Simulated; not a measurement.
## CdF2 (model cell, started as CdI2 type): following an unstable mode

Which phase does CdF2 (model cell, started as CdI2 type) fall into along its unstable mode, and how much energy does it gain?

Calculated with an electronic-structure code; DFT LDA, scalar-relativistic, plane waves, PAW.

The structure was built from a prototype and need not be the compound's stable phase.

**1. Set-up**

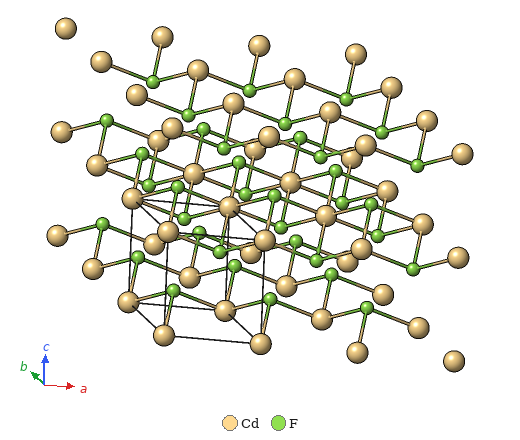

The starting structure, seen slightly off an axis (cadmium orange, fluorine green). 3×3×2 cells are drawn. Bonds to atoms that aren't drawn are left out. Some periodic images of atoms are drawn too.

**2. Phonons on a q mesh**

Stability and thermal properties need the whole zone. Linear response on a 2×2×2 q mesh gives force constants as far as a supercell of that size would, and the tensors from the zone-centre run are typed in so that the long-range dipole term is interpolated apart.

Input file input.yaml:

```yaml
crystal:
  lattice:
    - [3.4541893859, 0.0, 0.0]
    - [-1.7270946929, 2.9914157577, 0.0]
    - [0.0, 0.0, 3.9035812096]
  atoms:
    - { symbol: Cd, position: [0.0, 0.0, 0.0] }
    - { symbol: F, position: [0.3333333333, 0.6666666667, 0.246741678] }
    - { symbol: F, position: [0.6666666667, 0.3333333333, 0.753258322] }
kpoints:
  mp_grid: { grid: [10, 10, 8] }
hamiltonian:
  xc: lda
scf:
  occupations: { method: fixed }
output:
  eigenvalues: true
phonons:
  method: dfpt
  qmesh: [2, 2, 2]
  temperatures: { t_max: 1000, t_step: 50 }
  qpath:
    path:
      - [[0.0, 0.0, 0.0], [0.5, 0.0, 0.0], [0.33333333, 0.33333333, 0.0], [0.0, 0.0, 0.0], [0.0, 0.0, 0.5], [0.5, 0.0, 0.5], [0.33333333, 0.33333333, 0.5], [0.0, 0.0, 0.5]]
      - [[0.5, 0.0, 0.5], [0.5, 0.0, 0.0]]
      - [[0.33333333, 0.33333333, 0.5], [0.33333333, 0.33333333, 0.0]]
    npoints: 10
  non_analytic_term:
    high_frequency_dielectric_tensor: [[2.9854, 0.0, 0.0], [0.0, 2.9854, 0.0], [0.0, 0.0, 2.5026]]
    born_effective_charges:
      - { species: Cd, tensor: [[2.5739, 0.0, 0.0], [0.0, 2.5739, 0.0], [0.0, 0.0, 1.7436]] }
      - { species: F, tensor: [[-1.287, 0.0, 0.0], [0.0, -1.287, 0.0], [0.0, 0.0, -0.8718]] }
      - { species: F, tensor: [[-1.287, 0.0, 0.0], [0.0, -1.287, 0.0], [0.0, 0.0, -0.8718]] }
    source: "zone-centre run at this cell"
```

Command:

```console
$ dft run input.yaml --threads 4 --pin off --max-ram 7168MiB --backend cpu --events-out ev --progress --plain --runs-dir out
```

Numbers of over 12 decimals in the logs are rounded to 6 here.

The log of the run:

```text
Warning: phonons: the dynamical matrix that this run interpolates holds no multipole term above the dipole-dipole one, and a site of this crystal is no centre of inversion, so its interpolated transverse optical and acoustic branches and sound speeds can stay off near Gamma, and the density of states and the thermodynamics with them. What a run solves at a wave vector of phonons.qpoints, Gamma apart, where the deck admits one, is free of this, and under fd what a larger phonons.supercell samples
Engine: dft, aarch64-unknown-linux-gnu
Pseudopotentials: kind: paw
Pseudopotential: Cd, paw, valence charge 20, recommended cutoff 420 eV (normal), Cd.paw
Pseudopotential: F, paw, valence charge 7, recommended cutoff 420 eV (normal), F.paw
Functional definition: SPW92
  exchange = slater_x
  correlation = pw_c
Crystal: 3 atoms, lattice volume = 40.335 Å³
Basis set: ecut = 420 eV, 781 PW (Γ), exchange–correlation on 48×48×54 points (8 copies of the dense FFT grid, shifted against one another)
Bands: 21, of which v1, the nominal top of the filled ones, is band 17 counted from 1 (16 counted from 0)
Symmetry: 12 space group operations
k-points: 94 of 800
Non-local potential: Cd, projectors of the file, l = 0: 3, l = 1: 2, l = 2: 2, l = 3: 1
Non-local potential: F, projectors of the file, l = 0: 2, l = 1: 2, l = 2: 1
PAW form: soft (Blöchl's): semilocal exchange-correlation on the pseudo side does not see the compensation charge
PAW frozen core: Cd, regenerated for the run's functional, and the local potential with it (the file was generated under x = pbe(κ = 0.804, μ = 0.219515), c = pbe(β = 0.066725))
PAW frozen core: F, regenerated for the run's functional, and the local potential with it (the file was generated under x = pbe(κ = 0.804, μ = 0.219515), c = pbe(β = 0.066725))
PAW one-centre angular grid: Cd, 590 points (default); XC on 64 Gauss nodes
PAW one-centre angular grid: F, 110 points (default); XC on 64 Gauss nodes
Initial density: superposition of atomic densities (neutral atoms: chi_scale 0, normalization atom), corrected by the library's trained network
Initial wavefunctions: pseudopotential atomic-orbital guess
Functional: x = slater, c = lda
SCF iter   1: F=—  HF=-9706.000116 eV  |F-HF|=—  |Δ(HF+E_count)|=         —  Δρ=2.26e-2  dr2=1.50e-1  ethr=1.77e-3  ⟨swp⟩=4.5  Hψ=7070  notcnv=0  defer=185
preconditioner: auto → Resta (q_TF=auto, 2.652 Å⁻¹)  ε∞=4.4  [insulator: Δε(μ)=2.559 eV  Ē_g=16.101 eV  n_scr=20 (ndim 8)  ℏωp=29.8 eV  f_vac=0.157  ε∞_Penn≈4.4]
SCF iter   2: F=—  HF=-9705.957431 eV  |F-HF|=—  |Δ(HF+E_count)|=   4.27e-2  Δρ=5.54e-3  dr2=5.30e-3  ethr=4.41e-4  ⟨swp⟩=2.6  Hψ=3839  notcnv=0  defer=187
SCF iter   3: F=—  HF=-9705.956057 eV  |F-HF|=—  |Δ(HF+E_count)|=   1.37e-3  Δρ=2.39e-3  dr2=1.48e-3  ethr=1.56e-5  ⟨swp⟩=2.5  Hψ=3178  notcnv=0  defer=188
SCF iter   4: F=—  HF=-9705.955656 eV  |F-HF|=—  |Δ(HF+E_count)|=   4.02e-4  Δρ=5.55e-4  dr2=9.03e-5  ethr=4.35e-6  ⟨swp⟩=1.0  Hψ=1974  notcnv=0  defer=46
SCF iter   5: F=—  HF=-9705.955652 eV  |F-HF|=—  |Δ(HF+E_count)|=   3.76e-6  Δρ=1.44e-4  dr2=6.08e-6  ethr=2.65e-7  ⟨swp⟩=2.2  Hψ=2541  notcnv=0
SCF iter   6: F=—  HF=-9705.955656 eV  |F-HF|=—  |Δ(HF+E_count)|=   3.67e-6  Δρ=1.85e-5  dr2=8.98e-8  ethr=1.79e-8  ⟨swp⟩=2.3  Hψ=3025  notcnv=0
SCF iter   7: F=—  HF=-9705.955666 eV  |F-HF|=—  |Δ(HF+E_count)|=   1.01e-5  Δρ=2.47e-6  dr2=3.00e-9  ethr=2.64e-10  ⟨swp⟩=2.2  Hψ=3150  notcnv=0
SCF iter   8: F=—  HF=-9705.955666 eV  |F-HF|=—  |Δ(HF+E_count)|=  6.17e-10  Δρ=6.56e-7  dr2=1.97e-10  ethr=8.81e-12  ⟨swp⟩=2.6  Hψ=3233  notcnv=0
SCF iter   9: F=-9705.955666 eV  HF=-9705.955666 eV  |F-HF|=3.64e-12  |Δ(HF+E_count)|=  7.28e-12  Δρ=1.13e-7  dr2=4.66e-12  ethr=1.00e-12  ⟨swp⟩=4.0  Hψ=9801  notcnv=0
SCF 1 converged in 9 iterations: F = -9705.955666 eV  dr2 = 4.66e-12
  greatest PAW one-centre occupation: 1.000 electrons in one spin orbital (limit 2), on the Cd atom at site 0 (counted from 0), in its partial waves of l = 0
NSCF: frozen V_eff on 94 k-points
NSCF: frozen V_eff on 227 k-points
DFPT response loops at q = (0, 0, 0) (fractional): preconditioner auto → none (the input reference at scf.mixing.eps_inf says where Resta's filter doesn't serve); β = 0.50; Broyden in place of MSR1
NSCF: frozen V_eff on 454 k-points
DFPT response loops at q = (0, 0, -0.5) (fractional): preconditioner auto → Resta (q_TF=auto, 2.652 Å⁻¹)  ε∞=4.6 (no band partly filled); β = 1.00, the filter's whole step (`scf.mixing.beta` (0.50) is not read by the response loops at its default; to damp them type it under 1.00, their step now; it binds the ground state too); Broyden in place of MSR1
NSCF: frozen V_eff on 454 k-points
DFPT response loops at q = (0, -0.5, 0) (fractional): mixed as the last ones told, above
NSCF: frozen V_eff on 454 k-points
DFPT response loops at q = (0, -0.5, -0.5) (fractional): mixed as the last ones told, above
SCF converged after 9 iterations
Free energy (F): -9705.955666 eV
Harris-Foulkes:  -9705.955666 eV  (|F-HF|=3.64e-12)
Internal energy: -9705.955666 eV  (E = F + TS)
E sigma→0 (E₀):  -9705.955666 eV
Fermi energy:    5.688802 eV
--- Per-component energies (eV) ---
  E_band       = -511.048370
  E_kinetic    = 915.452981
  E_local      = -4443.857189  (includes V_loc(G=0)·N_el)
  E_nonlocal   = 195.872498
  E_hartree    = 1961.501398
  E_xc         = -330.020938
  E_vxc        = -421.392331  (∫ρ·V_xc dr)
  E_paw        = -4325.315742  (= ΣΔE_a)
  E_vpaw       = -680.131208  (= ΣTr[D̂ρ^β])
  E_aug_tail   = 0.004007  (compensation charges beyond the density's cutoff)
  E_ewald      = -3680.585753
  E_core_change = 0.993072  (= ΣΔE_core)
  E_smearing   = -0.000000  (= −TS)
  E_closure    = 0.000000  (closes the sum)
  Σ components = -9705.955666   (vs F -9705.955666, Δ=0.00e0)
--- Band table (eV; the first three rows and the last of 94) ---
  k-point 0: bands = [... 13 lower, 4.0821, 4.9820, 5.4405, 5.4405, 8.4840, 15.3605, 20.4008, 20.4008]
  k-point 1: bands = [... 13 lower, 4.0442, 4.7692, 5.4810, 5.4810, 8.7903, 15.0398, 20.4589, 20.4589]
  k-point 2: bands = [... 13 lower, 3.9595, 4.3206, 5.5726, 5.5726, 9.5335, 14.2067, 20.6164, 20.6164]
  k-point 93: bands = [... 13 lower, 3.1645, 3.4461, 5.3976, 5.5492, 14.0067, 14.8836, 17.2660, 18.1389]
--- Phonons (Γ-DFPT): 4 representative perturbations + reference (Σ response iterations 16) ---
  ASR residual: 4.097e-5 → 0.000e0 eV/Å²; symmetrization residual: 1.289e-6 eV/Å²
  ASR residual per site (eV/Å²): 3.22e-5 4.10e-5 4.10e-5
  Γ frequencies (cm⁻¹): 0.00 0.00 0.00 220.90 275.67 275.67 291.06 291.06 321.67
--- Phonons (arbitrary-q DFPT): 4 irreducible q on the 2×2×2 mesh ---
  q = [0.0000, 0.0000, 0.0000] (star 1, of the zone-centre solve; hermiticity 2.91e-7, symmetrization 2.73e-10): -0.00 -0.00 0.00 220.90 275.67 275.67 291.06 291.06 321.67
  q = [0.0000, 0.0000, -0.5000] (star 1, 4 solved perturbations in 642 linear systems a pass and spin channel, the states on 227 of 800 k-point pairs; hermiticity 8.84e-7, symmetrization 2.86e-9): 35.23 35.23 56.88 256.29 256.29 304.67 304.67 307.16 330.43
  q = [0.0000, -0.5000, 0.0000] (star 3, 6 solved perturbations on 227 of 800 k-point pairs; hermiticity 6.76e-6, symmetrization 2.13e-6): -15.30 100.22 164.34 211.65 235.23 305.13 329.38 351.79 394.83
  q = [0.0000, -0.5000, -0.5000] (star 3, 6 solved perturbations on 227 of 800 k-point pairs; hermiticity 5.22e-6, symmetrization 2.58e-6): 56.32 85.72 161.53 237.37 243.45 252.38 337.53 354.20 386.86
  sum rule: each row above includes the acoustic sum rule's correction from the zone centre's row sums; it moved no ω² by more than (0.77 cm⁻¹)²
  mesh force constants: q→R imaginary residual 1.87e-17; ASR residual 4.097e-5 → 0.000e0 eV/Å²; symmetrization residual 8.882e-15 eV/Å²
  interpolated dispersion: 94 rows × 9 modes
  density of states and harmonic sums: on the 22×22×16 q-mesh, interpolated from the force constants of a 2×2×2 supercell (with the dipole–dipole term of supplied tensors)
  largest difference from the sums on the solved wave vectors: F 1.07e-1 eV, S 1.47e-4 and C_V 3.92e-5 eV/K
  zero-point energy: 0.127999 eV/cell   skipped modes (ω ≤ 0): 201, of them read as no rigid motion or as one in doubt: 198 (2.925e-1 modes/cell left out, lowest -70.30 cm⁻¹)   left out of the sums: 3.25e-2 of the cell's modes: C_V's classical limit lies that fraction below 3 k_B per atom; for a crystal, a wire or a layer, F and S can be off by more, and a phonons.interpolated_qmesh denser along its periods is the remedy for the sampling
```

Wall time 76 s (4 threads of Arm Neoverse V2, shared host); peak memory 0.73 GiB.

In the SCF lines HF is the Harris–Foulkes energy and dr2 the Hartree energy of the density residual, in eV; the loop may stop once dr2 is under the threshold and the program's other checks hold. Hψ counts applications of the Hamiltonian.

This step gave:

```
gap on the k-mesh                                       : 2.795 eV
volume per atom                                         : 13.45 Å³
sum-rule residual before enforcement                    : 4.10e-5 eV/Å²
lowest frequency on the path                            : -70.76 cm⁻¹
point group                                             : -3m
highest frequency on the path or at a solved wavevector : 424.3 cm⁻¹
highest optical mode at the zone centre (no LO-TO term) : 321.7 cm⁻¹
lowest optical zone-centre mode                         : 220.9 cm⁻¹
lowest mode on the q mesh (acoustic modes at Γ apart)   : -15.3 cm⁻¹
```

Frequencies (cm⁻¹) solved at each irreducible wavevector; negative means imaginary. Frequencies by wavevector, by row:

| q in reciprocal lattice units | star | mode 1 | mode 2 | mode 3 | mode 4 | mode 5 | mode 6 | mode 7 | mode 8 | mode 9 |
| --- | --- | --- | --- | --- | --- | --- | --- | --- | --- | --- |
| 0 0 0 | 1 | 0 | 0 | 0 | 220.9 | 275.7 | 275.7 | 291.1 | 291.1 | 321.7 |
| 0 0 -0.5 | 1 | 35.2 | 35.2 | 56.9 | 256.3 | 256.3 | 304.7 | 304.7 | 307.2 | 330.4 |
| 0 -0.5 0 | 3 | -15.3 | 100.2 | 164.3 | 211.7 | 235.2 | 305.1 | 329.4 | 351.8 | 394.8 |
| 0 -0.5 -0.5 | 3 | 56.3 | 85.7 | 161.5 | 237.4 | 243.4 | 252.4 | 337.5 | 354.2 | 386.9 |

Interpolated from a 2×2×2 q mesh, rough between the solved points, with the LO-TO term (at Γ the limit along the path; where Γ stands inside the path, tables give the limit on arrival). The phonon branches at the labelled points (cm⁻¹):

| point | branch 1 | branch 2 | branch 3 | branch 4 | branch 5 | branch 6 | branch 7 | branch 8 | branch 9 |
| --- | --- | --- | --- | --- | --- | --- | --- | --- | --- |
| Γ | 0 | 0 | 0 | 221 | 276 | 276 | 291 | 322 | 424 |
| M | -15 | 100 | 164 | 212 | 235 | 305 | 329 | 352 | 395 |
| K | -71 | 144 | 144 | 250 | 269 | 269 | 338 | 338 | 390 |
| Γ | 0 | 0 | 0 | 221 | 276 | 276 | 291 | 322 | 424 |
| A | 35 | 35 | 57 | 256 | 256 | 305 | 305 | 307 | 330 |
| L | 56 | 86 | 162 | 237 | 243 | 252 | 338 | 354 | 387 |
| H | 52 | 151 | 151 | 222 | 222 | 274 | 360 | 361 | 361 |
| A | 35 | 35 | 57 | 256 | 256 | 305 | 305 | 307 | 330 |
| jump to L | 56 | 86 | 162 | 237 | 243 | 252 | 338 | 354 | 387 |
| M | -15 | 100 | 164 | 212 | 235 | 305 | 329 | 352 | 395 |
| jump to H | 52 | 151 | 151 | 222 | 222 | 274 | 360 | 361 | 361 |
| K | -71 | 144 | 144 | 250 | 269 | 269 | 338 | 338 | 390 |

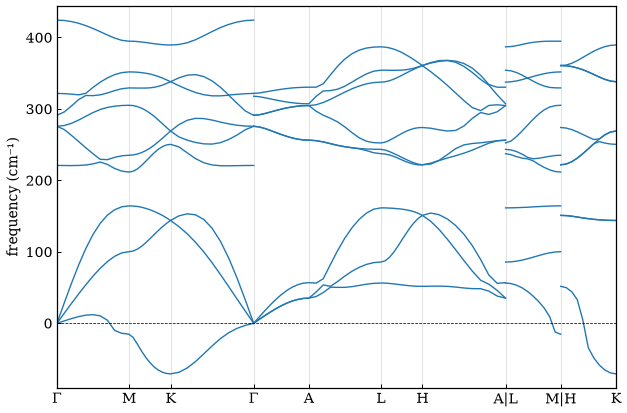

Phonon branches along the path.

Symmetry leaves 4 wavevectors to solve. The lowest mode among them, the acoustic zeros apart, lies at q = (0, -0.5, 0) and is imaginary, 15.3i cm⁻¹, so the energy falls along it. Between them the interpolated path dips to 71i cm⁻¹.

**3. The mode frozen in, largest atomic shift 0 Å**

The mode followed lies at q = (0, -0.5, 0) with frequency 15.3i cm⁻¹, the softest among the wavevectors solved. At small amplitude the distorted cell has space group no. 11 by a symmetry search on the positions. The undistorted cell that holds it gives the zero of energy on the same k mesh.

System of this step: CdF2 (model cell, started as CdI2 type). The structure is trigonal, space group P-3m1 (No. 164). The conventional cell has a = 3.454 Å, b = 3.454 Å, c = 3.904 Å, α = 90.00°, β = 90.00°, γ = 120.00°. Nearest to Cd lie 6 F at 2.21 Å. Nearest to F lie 3 Cd at 2.21 Å. Farther neighbours and most contacts between anions are not listed.

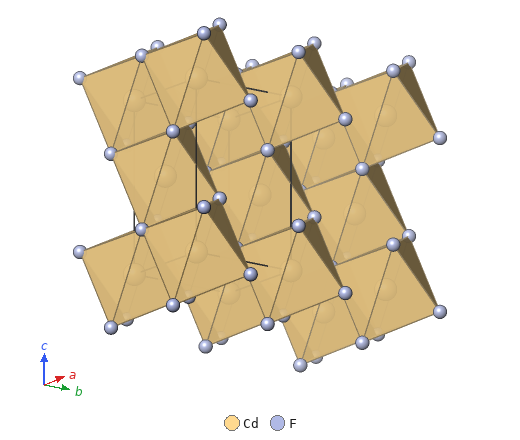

The cell of this step (cadmium orange, fluorine light blue). 1×2×1 cells are drawn. Some periodic images of atoms are drawn too.

Input file input.yaml:

```yaml
crystal:
  lattice:
    - [-3.4541893859, 0.0, 0.0]
    - [0.0, 0.0, -3.9035812096]
    - [-1.0e-10, -5.9828315153, 0.0]
  atoms:
    - { symbol: Cd, position: [0.0, 0.0, 0.0] }
    - { symbol: Cd, position: [0.5, 0.0, 0.5] }
    - { symbol: F, position: [0.5, 0.753258322, 0.1666666667] }
    - { symbol: F, position: [1.0, 0.753258322, 0.6666666667] }
    - { symbol: F, position: [0.0, 0.246741678, 0.3333333333] }
    - { symbol: F, position: [0.5, 0.246741678, 0.8333333333] }
kpoints:
  mp_grid: { grid: [6, 6, 4] }
hamiltonian:
  xc: lda
scf:
  occupations: { method: gaussian, width: 0.02 }
output:
  forces: true
  stress: true
  eigenvalues: true
```

The log of the run:

```text
[...]
Crystal: 6 atoms, lattice volume = 80.671 Å³
Basis set: ecut = 420 eV, 1565 PW (Γ)
Bands: 41, of which v1, the nominal top of the filled ones, is band 34 counted from 1 (33 counted from 0)
Symmetry: 8 space group operations
[...]
k-points: 56 of 144
[...]
k-point 0: bands = [... 30 lower, 5.0940, 5.4405, 5.4405, 5.6736, 8.4840, 12.8538, 14.6261, 15.3605, ... 2 higher]
  k-point 1: bands = [... 30 lower, 5.1654, 5.4274, 5.4527, 5.6259, 9.0806, 11.9154, 15.5767, 15.7896, ... 2 higher]
  k-point 2: bands = [... 30 lower, 5.3117, 5.3117, 5.5233, 5.5233, 10.4233, 10.4233, 16.9024, 16.9024, ... 2 higher]
  k-point 55: bands = [... 30 lower, 5.0797, 5.0797, 5.3220, 5.3220, 13.5511, 13.5511, 14.2699, 14.2699, ... 2 higher]
[key lines of the parts left out:]
SCF converged after 7 iterations
Free energy (F): -19411.910889 eV
Fermi energy:    7.086458 eV
P = ⅓ Tr σ = 0.0032 GPa (0.032 kbar)
```

Wall time 2 s (4 threads); peak memory 0.43 GiB; 7.2 s of CPU time.

Numbers from this step:

| Property | Result |
| --- | --- |
| pressure | 0.003231 GPa |
| energy from the undistorted cell | 0 meV/atom |

At this level the gap is 2.80 eV on the k-mesh of the self-consistent run, which can miss the band edges.

**4. The mode frozen in, largest atomic shift 0.14 Å**

The atoms are moved along the unstable eigenvector, the largest shift by 0.14 Å, with the cell fixed.

input.yaml, the sections that differ from step 3:

```yaml
crystal:
  lattice:
    - [-3.4541893859, 0.0, 0.0]
    - [0.0, 0.0, -3.9035812096]
    - [-1.0e-10, -5.9828315153, 0.0]
  atoms:
    - { symbol: Cd, position: [0.0, -0.0358616465, 0.0002953338] }
    - { symbol: Cd, position: [0.5, 0.0358616465, 0.4997046662] }
    - { symbol: F, position: [0.5, 0.7461897156, 0.1769280847] }
    - { symbol: F, position: [1.0, 0.7603269285, 0.6564052486] }
    - { symbol: F, position: [0.0, 0.2538102844, 0.3230719153] }
    - { symbol: F, position: [0.5, 0.2396730715, 0.8435947514] }
# kpoints, hamiltonian, scf, output: as in step 3
```

The log of the run:

```text
[...]
Crystal: 6 atoms, lattice volume = 80.671 Å³
Basis set: ecut = 420 eV, 1565 PW (Γ)
Bands: 41, of which v1, the nominal top of the filled ones, is band 34 counted from 1 (33 counted from 0)
Symmetry: 4 space group operations
[...]
k-points: 56 of 144
[...]
k-point 0: bands = [... 30 lower, 5.1546, 5.4243, 5.4256, 5.6539, 8.4534, 12.7559, 14.6352, 15.4679, ... 2 higher]
  k-point 1: bands = [... 30 lower, 5.1890, 5.4149, 5.4186, 5.6272, 9.0507, 11.8620, 15.4527, 15.9689, ... 2 higher]
  k-point 2: bands = [... 30 lower, 5.3054, 5.3071, 5.4222, 5.5944, 10.3381, 10.4390, 16.6949, 16.8858, ... 2 higher]
  k-point 55: bands = [... 30 lower, 5.0795, 5.0795, 5.3091, 5.3091, 13.4023, 13.4023, 14.3927, 14.3927, ... 2 higher]
[key lines of the parts left out:]
SCF converged after 8 iterations
Free energy (F): -19411.912028 eV
Fermi energy:    7.065925 eV
P = ⅓ Tr σ = -0.5426 GPa (-5.426 kbar)
```

The job ended after 2.2 s (4 threads; peak memory 0.43 GiB; 8.2 s of CPU time).

A gap read on the k-mesh alone can miss the band edges.

This step gave:

* pressure: -0.5426 GPa
* gap on the k-mesh: 2.775 eV
* energy from the undistorted cell: -0.19 meV/atom

The energy, extrapolated to zero smearing, is -0.19 meV/atom against the undistorted cell.

**5. Energy along the mode, all amplitudes (two of the runs are shown above)**

An imaginary frequency means negative curvature, so the energy should fall and then rise again as anharmonic terms take over.

Numbers from this step:

| Property | Result |
| --- | --- |
| depth at the lowest point sampled | 0.19 meV/atom |
| largest atomic shift at that point | 0.14 Å |

Energy from the parent against largest atomic shift:

| largest atomic shift (Å) | energy from the parent (meV/atom) |
| --- | --- |
| 0.000 | 0 |
| 0.040 | -0.027 |
| 0.080 | -0.095 |
| 0.140 | -0.19 |
| 0.220 | 0.057 |
| 0.320 | 2.05 |
| 0.450 | 10.1 |

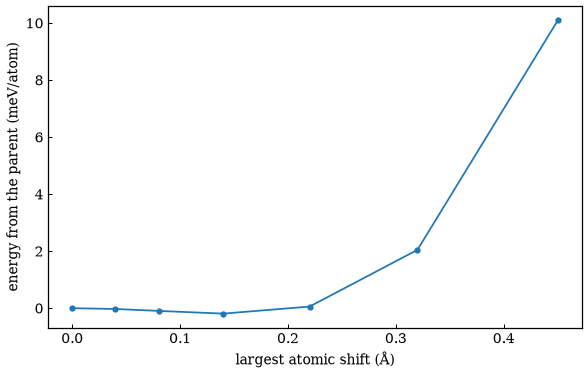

Energy from the parent against largest atomic shift.

Displacement at unit largest shift by atom:

| atom | x (Å) | y (Å) | z (Å) | size |
| --- | --- | --- | --- | --- |
| Cd1 | 0.00 | -0.01 | 1.00 | 1.00 |
| Cd2 | 0.00 | 0.01 | -1.00 | 1.00 |
| F3 | 0.00 | -0.44 | 0.20 | 0.48 |
| F4 | 0.00 | 0.44 | -0.20 | 0.48 |
| F5 | 0.00 | 0.44 | -0.20 | 0.48 |
| F6 | 0.00 | -0.44 | 0.20 | 0.48 |

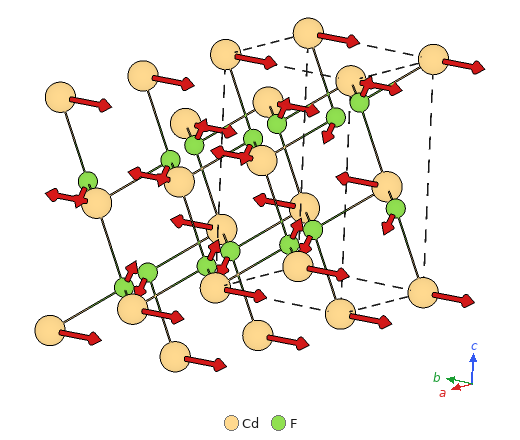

Displacement at unit largest shift as arrows, the longest 1.00 Å. 3×1×1 cells are drawn. Some periodic images of atoms are drawn too.

The lowest of the steps tried is at 0.14 Å, 0.19 meV/atom below the parent; the bottom of the well need not coincide with a step.

(Part 1 of 3 ends here.)

[Logs are printed without paths, hosts, clocks, repeated set-up lines and the standing remarks that a program may print on its own settings, such as how far it seeks lower states.]

[Hosts, paths, dates, database ids (printed as entryN), source tags and the programs' standing remarks are cut or masked in the printed files.]
